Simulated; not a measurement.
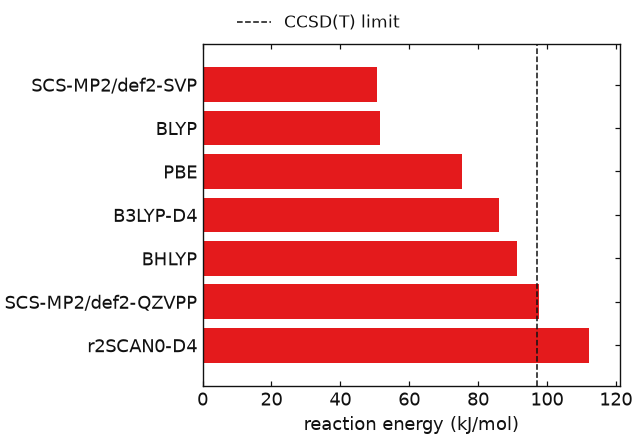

Electronic reaction energy of CH₈BNOSi (B[Si](C)(N)O) → CH₅NSi (C[Si]N) [singlet] + BH₃O (BO) (SMILES in brackets) at several levels (functionals in def2-TZVPP unless a basis is named), isolated molecules at PBE0-D4 triple-zeta geometries, minima by their frequencies, no zero-point or thermal terms. The line is frozen-core CCSD(T) at the basis limit (MP2 extrapolated from triple and quadruple zeta, plus CCSD(T) less MP2 in a smaller set). No dispersion term is added to BLYP, PBE and BHLYP. The distance of SCS-MP2/def2-SVP and SCS-MP2/def2-QZVPP to the limit includes basis error. The limit lies 7.0 kJ/mol from CCSD(T)/def2-TZVPP, so the line itself is uncertain by a part of that.

> What range do the values span, the line included?

From 50.7 kJ/mol (SCS-MP2/def2-SVP) to 112.2 kJ/mol (r2SCAN0-D4).

> What do zero-point energy and temperature add?

Zero-point change 0.7 kJ/mol; at 298.15 K and 1 bar the CCSD(T) limit plus thermal terms gives an enthalpy of reaction of 97.7 and a free energy of 51.4 kJ/mol (harmonic PBE0-D4 modes, ideal gas).
